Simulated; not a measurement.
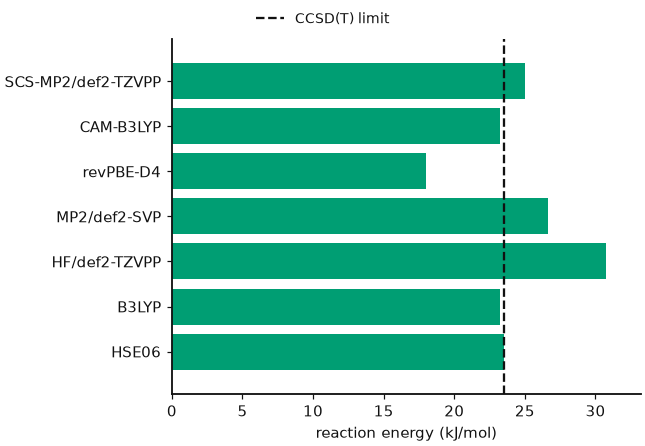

Electronic reaction energy of Al₂H₄O ([AlH2][O][AlH2]) + C₂H₆O (CCO) → C₂H₇AlO (CC[O][AlH2]) + AlH₃O ([OH][AlH2]) (SMILES in brackets) at several levels (functionals in def2-TZVPP unless a basis is named), isolated molecules at PBE0-D4 triple-zeta geometries, minima by their frequencies, no zero-point or thermal terms. The line is frozen-core CCSD(T) at the basis limit (MP2 extrapolated from triple and quadruple zeta, plus CCSD(T) less MP2 in a smaller set). No dispersion term is added to CAM-B3LYP, B3LYP and HSE06. The distance of SCS-MP2/def2-TZVPP and MP2/def2-SVP to the limit includes basis error.

### What range do the values span, the line included?

From 18.0 kJ/mol (revPBE-D4) to 30.8 kJ/mol (HF/def2-TZVPP).

### Which level comes closest to the line (CCSD(T) limit), and which misses most?

Closest HSE06 (23.5 kJ/mol), against 23.5 kJ/mol; farthest HF/def2-TZVPP (30.8 kJ/mol).

Caveats: one conformer of each flexible molecule.
